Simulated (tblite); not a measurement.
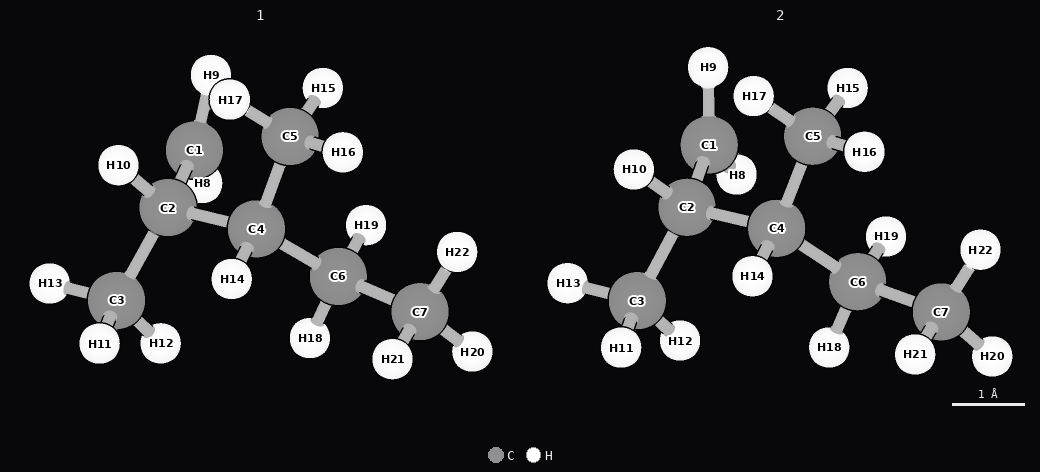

Two geometries of C$_{7}$H$_{15}$ (multiplicity 2), drawn at one scale. One is the start of a relaxation, the other its converged end. Style: ball-and-stick. Shown at a tilt.

Computed with tblite, GFN2-xTB geometry optimisation, gas phase. 

Question: Which of the two is the end point?

Answer: Structure 1 is the relaxed one. After 91 geometry steps the energy has fallen by 6.29 kJ/mol. H9 moves most after the best rigid fit: 0.34 Å. Largest moves by element: H 0.34 Å, C 0.11 Å. Near-neighbour distances that change, for instance: C3–H13 1.111 → 1.088 Å, C5–H15 1.103 → 1.087 Å, C1–C2 1.487 → 1.471 Å, C4–H14 1.108 → 1.096 Å. Bond angles that change, for instance: C4–C2–H10 107.3° → 104.9°, C3–C2–H10 105.8° → 108.0°.

Time and hardware: the GFN2-xTB geometry optimisation behind this (22 atoms in its input) took 1.5 s (wall time) on one thread of Intel Xeon at 2.5 GHz, with a peak memory of 0.18 GiB. The host was shared, so the time is rough.
